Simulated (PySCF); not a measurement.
**C5H10F2: NMR shielding calculation**

System: C5H10F2.
Method: GIAO PBE0/6-31G* NMR shielding, non-relativistic, gas phase (PySCF 2.14.0).

The geometry comes from this level: GFN2-xTB. It belongs to a series of runs on one base structure; here: PBE0/6-31G*; grid level 1; aux def2-universal-jkfit. Figures and captions count atoms from 1; the log counts them from 0 in places.

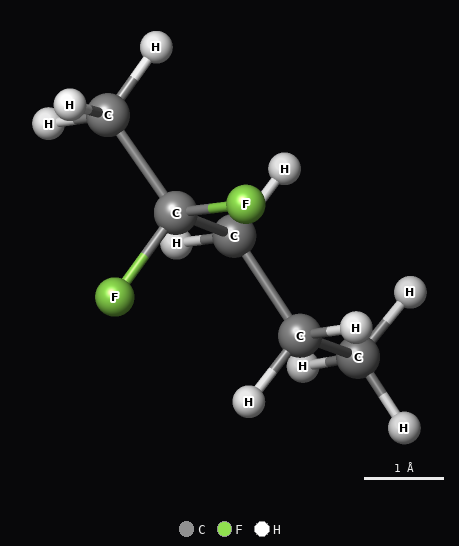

Figure 1. The structure (ball-and-stick view, seen at a tilt). Bond lengths as drawn: C–C 1.52 to 1.53 Å, C–F 1.37 Å and C–H 1.09 Å.

### The input
```
{"job": {"kind": "nmr", "xc": "PBE0", "basis": "6-31G*", "pop": true, "scf": {"aux": "def2-universal-jkfit"}, "grid": 1}, "charge": 0, "multiplicity": 1}
C      2.551704    -0.092660     0.334725
C      1.165800    -0.704405     0.485837
C      0.070217     0.320091     0.186646
C     -1.328108    -0.270527     0.338067
C     -2.456694     0.700067     0.033586
F     -1.487888    -0.759595     1.607429
F     -1.455869    -1.371137    -0.466896
H      2.679050     0.742998     1.019769
H      3.316280    -0.833906     0.552197
H      2.702914     0.269047    -0.679992
H      1.060415    -1.549895    -0.196547
H      1.036718    -1.077342     1.503538
H      0.172439     0.687709    -0.835781
H      0.152721     1.166108     0.871271
H     -2.378083     1.038442    -0.995360
H     -3.410401     0.196615     0.174754
H     -2.398214     1.550422     0.706309
```

The first line tells a small driver script what to run in PySCF; the rest is the geometry in Å.

Run as:
```bash
OMP_NUM_THREADS=1 python <driver script> task.json out
```

### Log
```
final grid: 61224 points
cycle   1  E = -395.7031046155  dE =  6.399e-01  |g| = 7.767e-01  |ddm| = 3.442e+00
cycle   2  E = -395.6263482934  dE =  7.676e-02  |g| = 1.056e+00  |ddm| = 1.238e+00
cycle   3  E = -395.8170356721  dE = -1.907e-01  |g| = 8.550e-02  |ddm| = 7.127e-01
cycle   4  E = -395.8186181340  dE = -1.582e-03  |g| = 2.415e-02  |ddm| = 9.071e-02
cycle   5  E = -395.8187530306  dE = -1.349e-04  |g| = 4.822e-03  |ddm| = 2.431e-02
cycle   6  E = -395.8187581664  dE = -5.136e-06  |g| = 1.277e-03  |ddm| = 6.081e-03
cycle   7  E = -395.8187585147  dE = -3.483e-07  |g| = 1.415e-04  |ddm| = 1.272e-03
cycle   8  E = -395.8187585187  dE = -3.940e-09  |g| = 6.826e-05  |ddm| = 2.152e-04
cycle   9  E = -395.8187585198  dE = -1.109e-09  |g| = 1.372e-05  |ddm| = 7.244e-05
cycle  10  E = -395.8187585198  dE = -4.593e-11  |g| = 1.492e-06  |ddm| = 1.531e-05
converged SCF energy = -395.8187585198

GIAO shielding tensors (ppm)
atom      isotropic    diamagn.    paramagn.     s11        s22        s33       span
  0 C      180.854     246.709     -65.855    171.954    174.860    195.748     23.794
  1 C      178.241     243.936     -65.695    170.159    180.891    183.673     13.513
  2 C      154.162     250.338     -96.176    137.353    145.423    179.708     42.355
  3 C       74.797     235.252    -160.455     60.247     71.043     93.101     32.854
  4 C      170.039     252.221     -82.181    154.973    158.467    196.678     41.705
  5 F      317.116     472.644    -155.528    217.882    348.636    384.830    166.947
  6 F      317.180     474.035    -156.855    218.695    348.133    384.711    166.016
  7 H       31.539      29.746       1.793     27.402     29.933     37.281      9.879
  8 H       31.124      28.948       2.176     26.469     28.681     38.221     11.752
  9 H       31.543      29.825       1.718     27.409     29.933     37.286      9.877
 10 H       30.478      30.774      -0.296     24.644     31.547     35.243     10.599
 11 H       30.483      30.707      -0.224     24.664     31.547     35.237     10.573
 12 H       30.658      32.587      -1.929     26.487     31.836     33.650      7.162
 13 H       30.664      32.415      -1.751     26.531     31.816     33.645      7.115
 14 H       31.111      30.162       0.949     27.559     29.804     35.969      8.410
 15 H       30.693      28.266       2.426     27.223     28.630     36.225      9.002
 16 H       31.111      29.896       1.215     27.550     29.829     35.953      8.403
```

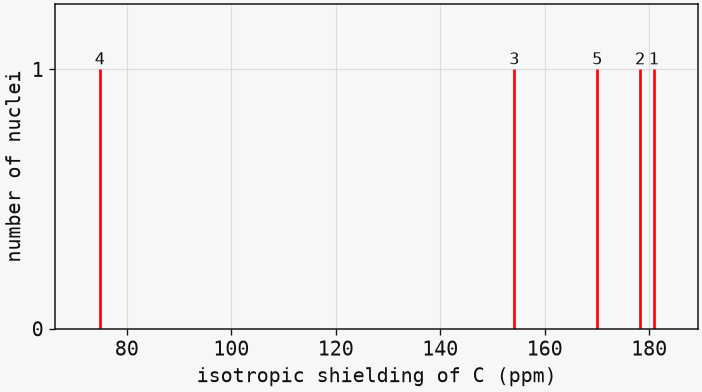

Figure 2. Isotropic shieldings of the carbon nuclei in this fixed geometry, labelled by atom number; shielding grows to the right, so chemical shift grows to the left. The least shielded is C4 (74.8 ppm), the most shielded C1 (180.9 ppm).

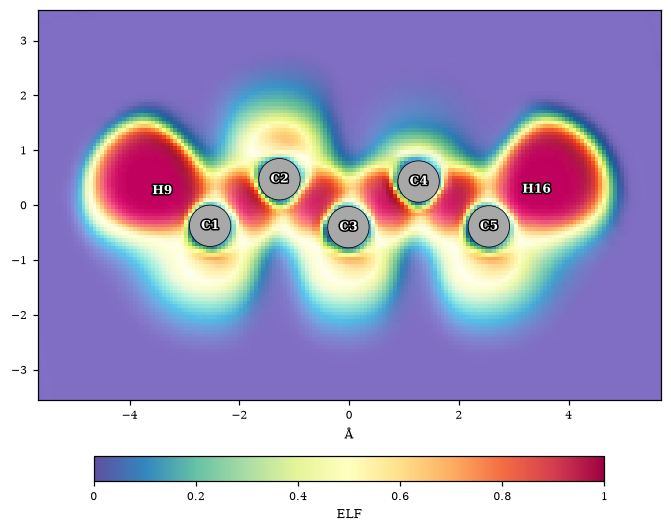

Figure 3. Electron localisation function on the plane of atoms C1, C2 and C3. Grey discs, where drawn, cover atomic cores. Atoms in the plane: C and H.

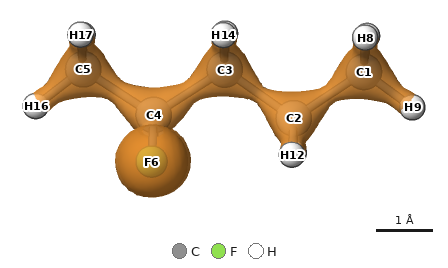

Figure 4. Isosurface of the electron density at 1.5 e/Å³ (orange), seen face on. At this value the surface is in one piece. On the grid the lowest density along these lines, outside the cores, is 1.7 e/Å³ (C–F, 1.37 Å), 1.8 e/Å³ (C–C, 1.52 Å) and 1.8 e/Å³ (C–H, 1.09 Å).

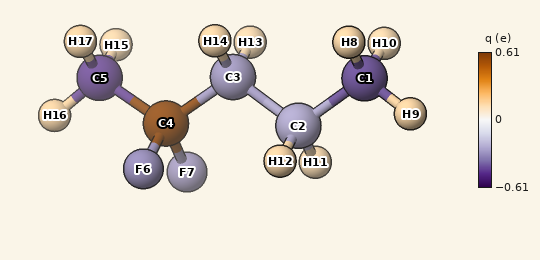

Figure 5. IAO charges, as the colour of each atom (ball-and-stick view, seen at a tilt; atoms are numbered from 1 in the order of the input). By element: C −0.46 to +0.58, F −0.31 and H +0.14 to +0.16 e.

### Summary

| quantity | value |
| --- | --- |
| outcome | converged |
| total energy | −395.818759 hartree |
| HOMO | −8.69 eV |
| LUMO | 2.79 eV |
| dipole moment | 1.94 D |
| isotropic shielding, C | 74.8 to 180.9 ppm |
| isotropic shielding, F | 317.1 to 317.2 ppm |
| isotropic shielding, H | 30.5 to 31.5 ppm |
| hardware | 1 CPU thread, shared host |
| wall time | 13 s |
| peak memory | 0.51 GiB |

Settings chosen away from the usual ones: PBE0/6-31G*; grid level 1; aux def2-universal-jkfit.

Hardware used: one thread of Arm Neoverse V1. The machine was shared with other jobs.
